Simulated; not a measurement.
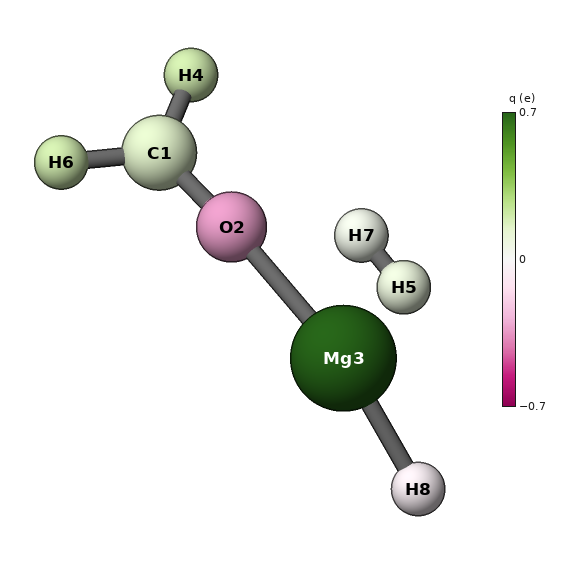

Atoms are coloured by their Mulliken charges. Charge +1, singlet. Computed geometry: PBE0-D4/def2-TZVP optimisation. No frequency run is at hand to confirm it as a minimum. Properties computed with RKS PBE0-D4/def2-TZVP.

Give the Mulliken charges atom by atom.

```tsv
atom	value (e)
C1	0.15
O2	−0.33
Mg3	0.70
H4	0.20
H5	0.09
H6	0.20
H7	0.05
H8	−0.05
```

Mulliken values depend strongly on the basis set and can even reverse the polarity of a bond.

Timing: the PBE0-D4/def2-TZVP run behind this (8 atoms in its input) took 53 s of wall time on 2 threads of Intel Xeon Platinum 8488C. The host was shared, so the time is rough. The program was a development build.
